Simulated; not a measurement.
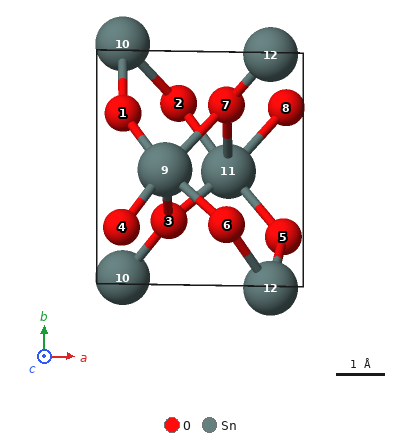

*The structure as given in the input (ball-and-stick view of the cell of the calculation, set on other vectors, along the c axis; atoms are numbered from 1 in the order of the input).*

# Run report: SnO₂, single-point calculation

System: SnO₂ (P1, 12 atoms in the cell).
Method: DFT with PBE, PAW plane waves, no spin polarisation.

The structure is a cell in which some sites were substituted by a generator. Figures and captions count atoms from 1; the log counts them from 0 in places.

## Input file
```yaml
crystal:
  lattice:
    - [4.959815, -0.03805, -0.034003]
    - [-0.034032, 4.387727, -0.028349]
    - [-0.037782, -0.035219, 5.621328]
  atoms:
    - { symbol: O, position: [0.269115, 0.872282, 0.441909] }
    - { symbol: O, position: [0.223635, 0.60357, 0.900678] }
    - { symbol: O, position: [0.725656, 0.650135, 0.594382] }
    - { symbol: O, position: [0.757329, 0.879834, 0.064829] }
    - { symbol: O, position: [0.787097, 0.09694, 0.587373] }
    - { symbol: O, position: [0.739178, 0.3718, 0.079184] }
    - { symbol: O, position: [0.227119, 0.372105, 0.417256] }
    - { symbol: O, position: [0.234658, 0.083097, 0.910481] }
    - { symbol: Sn, position: [0.507576, 0.669771, 0.248743] }
    - { symbol: Sn, position: [0.972536, 0.87411, 0.724412] }
    - { symbol: Sn, position: [0.511353, 0.362425, 0.740483] }
    - { symbol: Sn, position: [0.00828, 0.158667, 0.266698] }
kpoints:
  mp_grid: { grid: [4, 4, 3], shift: [0.5, 0.5, 0.0] }
magnetization:
  spin_polarized: false
scf:
  occupations: { method: fermi_dirac }
  lower_state_search: "off"
  max_iter: 200
hamiltonian:
  pseudopotentials: { kind: paw }
  xc: pbe
basis:
  ecutwfc: 420
  fft_grid_basis: typed
output:
  forces: true
  stress: true
  eigenvalues: true
  populations: true
  elf: true
  write_potential: true
  volumetric_format: npy
  dos:
    e_range: [-12, 8]
    de: 0.05
    projected: { site_lists: { O: [O], Sn: [Sn] } }
checkpoint:
  read: saved_state
```

## Output
```
Warning: checkpoint.read: basis.xc_grid differs: saved 1, current 2 (points along each axis for each point of the dense box; where the key is left out runs that use forces, runs that use the stress, dielectric runs by a finite field, finite-displacement phonons, runs of phonons.displacement_patterns under a GGA or a meta-GGA, phonons by method: dfpt, dielectric runs by the response, runs on support functions, runs on PAW files under a meta-GGA or a hybrid on one, runs at kind: all_electron or under a hybrid on a GGA, runs under a text's formulas of a gradient, and runs on PAW files that evaluate rPW86 or Becke's exchange or LYP's correlation can take a finer level, which can go by the root key accuracy; a number is taken as typed: the saved number, typed, holds this deck to the state's level, where the deck is accepted there); the SCF iterates at this deck's level from the saved density; a trajectory continued from that state goes on on another energy surface; basis.xc_grid: 1, typed and accepted, keeps it on the saved one
Engine: dft, aarch64-unknown-linux-gnu
Pseudopotentials: kind: paw
Pseudopotential: O, paw, valence charge 6, recommended cutoff 420 eV (normal), O.paw
Pseudopotential: Sn, paw, valence charge 14, recommended cutoff 420 eV (normal), Sn.paw
Functional definition: PBE
  parameter kappa = 0.804
  parameter beta = 0.06672455060314922
  exchange = pbe_x(kappa = kappa, mu = beta*pi^2/3)
  correlation = pbe_c(beta = beta)
Crystal: 12 atoms, lattice volume = 122.315 Å³
Basis set: ecut = 420 eV, 2397 PW (Γ), exchange–correlation on 72×60×80 points (8 copies of the dense FFT grid, shifted against one another)
Bands: 64, of which v1, the nominal top of the filled ones, is band 52 counted from 1 (51 counted from 0)
Symmetry: 1 space group operations
Space group: P1 (ITA 1), of the structure as read, at distance tolerance 5.0e-5 Å
k-points: 24 of 48 (time reversal used)
Non-local potential: O, projectors of the file, l = 0: 2, l = 1: 2, l = 2: 1
Non-local potential: Sn, projectors of the file, l = 0: 2, l = 1: 2, l = 2: 2, l = 3: 2
PAW form: soft (Blöchl's): semilocal exchange-correlation on the pseudo side does not see the compensation charge
PAW one-centre angular grid: O, 110 points (default); XC on 64 Gauss nodes
PAW one-centre angular grid: Sn, 590 points (default); XC on 64 Gauss nodes
Initial density: read from a saved state, or passed on in memory by an earlier SCF of this step, an earlier step, the calling program or the single point that the run made first
Initial wavefunctions: pseudopotential atomic-orbital guess
Functional: x = pbe(κ = 0.804, μ = 0.2195149727645171), c = pbe(β = 0.06672455060314922)
iter 1 solved again at ethr=5.42e-7 eV; its pass at ethr=3.10e-3 eV (dr2=5.64e-4 eV) is discarded
SCF iter   1: F=—  HF=-28616.361082 eV  |F-HF|=—  |Δ(HF+E_count)|=         —  Δρ=1.73e-3  dr2=4.14e-4  ethr=5.42e-7  ⟨swp⟩=3.1  Hψ=11350  notcnv=0
preconditioner: auto → Kerker (q_TF=auto, 2.656 Å⁻¹)  [metal: Δε(μ)=0.207 eV  Ē_g=19.685 eV  σ=0.100 eV  W_gap=0.40  n_scr=36 (ndim 8)  ℏωp=34.2 eV  f_vac=0.008  D(μ)=1.13/eV (n_scr^D=4)]
SCF iter   2: F=—  HF=-28616.364572 eV  |F-HF|=—  |Δ(HF+E_count)|=   3.49e-3  Δρ=9.08e-4  dr2=1.41e-4  ethr=3.98e-7  ⟨swp⟩=2.3  Hψ=2119  notcnv=0
SCF iter   3: F=—  HF=-28616.365889 eV  |F-HF|=—  |Δ(HF+E_count)|=   1.32e-3  Δρ=7.30e-5  dr2=6.36e-6  ethr=1.35e-7  ⟨swp⟩=2.3  Hψ=2502  notcnv=0
SCF iter   4: F=—  HF=-28616.365980 eV  |F-HF|=—  |Δ(HF+E_count)|=   9.14e-5  Δρ=2.25e-5  dr2=5.22e-7  ethr=6.12e-9  ⟨swp⟩=2.5  Hψ=2803  notcnv=0
iter 5 did not close the SCF: its close was put off for the readings that it lacked (scf_convergence_deferred on its scf_iter line)
SCF iter   5: F=-28616.365981 eV  HF=-28616.365981 eV  |F-HF|=1.98e-8  |Δ(HF+E_count)|=   3.43e-7  Δρ=5.62e-6  dr2=6.54e-8  ethr=5.01e-10  ⟨swp⟩=3.0  Hψ=3007  notcnv=0
SCF iter   6: F=-28616.365981 eV  HF=-28616.365981 eV  |F-HF|=3.79e-9  |Δ(HF+E_count)|=   1.07e-9  Δρ=2.07e-6  dr2=1.03e-8  ethr=6.29e-11  ⟨swp⟩=9.3  Hψ=11445  notcnv=0
SCF 1 converged in 6 iterations: F = -28616.365981 eV  dr2 = 1.03e-8
  greatest PAW one-centre occupation: 0.998 electrons in one spin orbital (limit 2), on the Sn atom at site 9 (counted from 0), in its partial waves of l = 2
SCF converged after 6 iterations
Free energy (F): -28616.365981 eV
Harris-Foulkes:  -28616.365981 eV  (|F-HF|=3.79e-9)
Internal energy: -28616.327889 eV  (E = F + TS)
E sigma→0 (E₀):  -28616.346935 eV
Entropy (-TS):   -0.038092 eV (-3.174 meV/atom)
Fermi energy:    15.034121 eV
--- Per-component energies (eV) ---
  E_band       = 45.692690
  E_kinetic    = 2227.267070
  E_local      = -5050.075834  (includes V_loc(G=0)·N_el)
  E_nonlocal   = 281.235795
  E_hartree    = 2760.604971
  E_xc         = -2125.878748
  E_vxc        = -1148.733980  (∫ρ·V_xc dr)
  E_paw        = -17863.897233  (= ΣΔE_a)
  E_vpaw       = -1785.228510  (= ΣTr[D̂ρ^β])
  E_aug_tail   = 0.020132  (compensation charges beyond the density's cutoff)
  E_ewald      = -8845.604041
  E_smearing   = -0.038092  (= −TS)
  E_closure    = 0.000000  (closes the sum)
  Σ components = -28616.365981   (vs F -28616.365981, Δ=0.00e0)
--- Forces (eV/Å), atoms counted from 1 ---
  atom   1  O     -2.08075093     1.76974956     1.53148834
  atom   2  O      1.45148717    -2.09775699     1.30916189
  atom   3  O     -6.46694325    -8.18984686    -6.45013853
  atom   4  O      2.31519023     1.09219112    -0.96508506
  atom   5  O    -13.55402904    19.37418649   -12.99523298
  atom   6  O     -2.02737770     1.08214860    -0.51003368
  atom   7  O     10.01288527     8.50950088     6.70110543
  atom   8  O      2.62139444     3.30573615     2.48356310
  atom   9  Sn    -1.32859004    -2.19152487    -1.48454274
  atom  10  Sn    21.05651946   -12.08116563    16.84454728
  atom  11  Sn    -4.41563739    -3.22518806     3.16995181
  atom  12  Sn    -7.58415196    -7.34807048    -9.63477972
  max |Σ_I F_I| component: 4.01e-5 eV/Å
--- Stress (GPa, compression-positive) ---
       69.441985       5.900863      26.200070
        5.900863     148.263935      -5.899214
       26.200070      -5.899213      40.438920
  P = ⅓ Tr σ = 86.0483 GPa (860.483 kbar)
--- Band table (eV; the first three rows and the last of 24) ---
  k-point 0: bands = ["-11.0129", "-9.9398", "-9.8792", "-9.0038", "-8.4724", "-8.2981", "-8.1273", "-7.9961", "-7.9466", "-7.9197", "-7.8815", "-7.8700", "-7.8367", "-7.7995", "-7.7796", "-7.7341", "-7.7017", "-7.4553", "-7.3819", "-7.3021", "-6.5813", "-5.8065", "-5.5797", "-4.2917", "-3.8006", "-3.4505", "-2.2548", "-1.6036", "3.1562", "4.3054", "5.0490", "6.0277", "6.3450", "6.8013", "7.5957", "8.1955", "8.4906", "8.8711", "8.8924", "9.3925", "9.5736", "9.7850", "10.4432", "10.6293", "10.7800", "11.0911", "11.5110", "11.7903", "12.4931", "13.4035", "13.9919", "14.4876", "15.0406", "17.4532", "17.6719", "18.9663", "19.7878", "20.5350", "20.8783", "21.7410", "21.8980", "22.4071", "22.7923", "23.1566"]
  k-point 1: bands = ["-11.0108", "-9.9184", "-9.8932", "-9.0072", "-8.4966", "-8.3172", "-8.1112", "-8.0024", "-7.9746", "-7.9218", "-7.8681", "-7.8596", "-7.8268", "-7.8012", "-7.7508", "-7.7157", "-7.7045", "-7.4361", "-7.3888", "-7.2937", "-6.6365", "-5.9358", "-5.1110", "-4.2748", "-4.0663", "-3.7993", "-2.1791", "-1.5474", "3.3411", "4.5306", "5.3050", "6.1634", "6.5464", "7.1781", "7.4816", "7.8404", "8.1396", "8.2667", "8.8294", "9.0944", "9.5146", "9.7254", "9.9831", "10.5918", "10.9632", "11.1990", "11.6642", "11.8297", "12.5435", "13.5223", "14.0744", "14.8027", "15.8099", "17.5798", "18.0483", "18.7703", "19.1945", "20.0486", "20.7377", "21.2328", "22.3246", "22.5687", "22.7375", "23.4465"]
  k-point 2: bands = ["-11.0107", "-9.9358", "-9.8804", "-9.0158", "-8.4812", "-8.3066", "-8.1114", "-8.0062", "-7.9745", "-7.9159", "-7.8711", "-7.8569", "-7.8229", "-7.7965", "-7.7605", "-7.7244", "-7.7030", "-7.4343", "-7.3822", "-7.3032", "-6.5930", "-5.9577", "-5.2416", "-4.2344", "-4.0339", "-3.7317", "-2.2022", "-1.5546", "3.2826", "4.5444", "5.3425", "6.1649", "6.6577", "6.9794", "7.4989", "7.7668", "8.2732", "8.3848", "8.8398", "8.9909", "9.5804", "9.7376", "9.9021", "10.7025", "11.0151", "11.1039", "11.5938", "11.8421", "12.5388", "13.5177", "14.0899", "14.8013", "15.7582", "17.0762", "18.5441", "18.9041", "19.1735", "20.1025", "20.7748", "21.2703", "21.9922", "22.5967", "22.8629", "23.3205"]
  k-point 23: bands = ["-10.9752", "-9.9474", "-9.8705", "-8.7889", "-8.4787", "-8.4242", "-8.2657", "-8.1781", "-7.9805", "-7.9389", "-7.8632", "-7.8437", "-7.8218", "-7.7860", "-7.7704", "-7.7324", "-7.7163", "-7.4488", "-7.3841", "-7.2942", "-6.3782", "-5.6439", "-5.5629", "-4.5872", "-3.5503", "-3.2349", "-2.6038", "-2.0220", "3.7697", "4.3744", "4.9553", "5.7967", "6.8008", "7.1073", "7.7464", "8.1478", "8.3287", "8.5663", "8.8942", "9.2552", "9.3651", "9.7373", "10.0893", "10.3243", "10.9948", "11.1366", "11.5721", "11.7349", "12.4802", "13.5545", "14.1014", "14.8103", "16.4014", "16.7829", "17.8560", "19.1439", "19.3387", "19.8333", "20.5211", "21.2887", "21.7107", "21.9731", "22.7547", "23.1310"]
--- Löwdin populations: 12 sites ---
  site symbol       q [e]
     0      O      6.8204
     1      O      6.7720
     2      O      6.8274
     3      O      6.7949
     4      O      6.8272
     5      O      6.7892
     6      O      6.8147
     7      O      6.7744
     8     Sn     12.2890
     9     Sn     12.1192
    10     Sn     12.2773
    11     Sn     12.2450
  spilling = 0.006245 (of n_electrons = 104.000000)
```

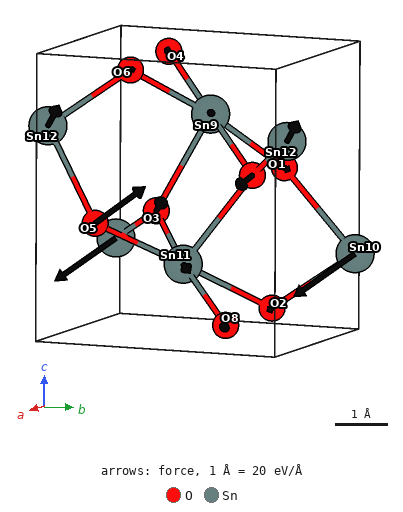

*Forces on the atoms as black arrows (ball-and-stick view of the cell of the calculation, set on other vectors, seen slightly off an axis; atoms are numbered from 1 in the order of the input).*

The largest act on Sn10 (29.55 eV/Å); O5 (26.98 eV/Å); O7 (14.75 eV/Å); Sn12 (14.29 eV/Å), among others. The geometry is not a stationary point of this energy.

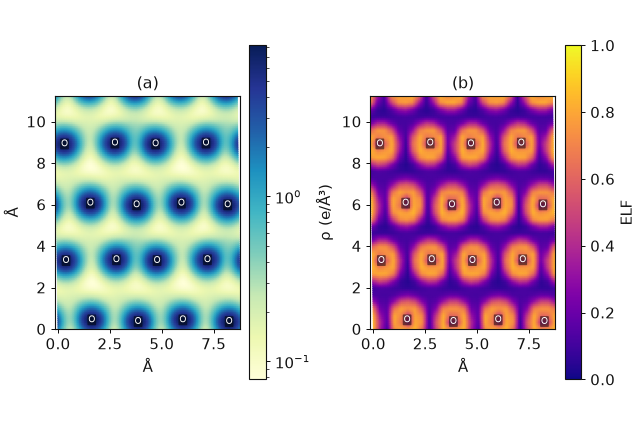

*(a) valence pseudo-density; (b) electron localisation function on the plane of lattice vectors 2 and 3 of the input at fractional height 0.757 along vector 1, 2 × 2 cells, interpolated from points about 0.3 Å apart.*

The plane passes within 0.2 Å of O sites. The density in this plane falls to 0.079 e/Å³ at its lowest. The fields are smooth PAW fields, not the true ones close to the nuclei.

## Key numbers

| quantity | value |
| --- | --- |
| outcome | converged |
| space group (tolerance 0.01 Å) | P1 (1) |
| electrons treated | 104 |
| free energy | −28616.3660 eV |
| Fermi energy | 15.034 eV |
| pressure | 86.05 GPa |
| largest force (length of the vector) | 29.548 eV/Å |
| hardware | 2 threads of an Arm (aarch64) CPU, shared host |
| wall time | 30 s (CPU time 59 s) |
| peak memory | 0.44 GiB |
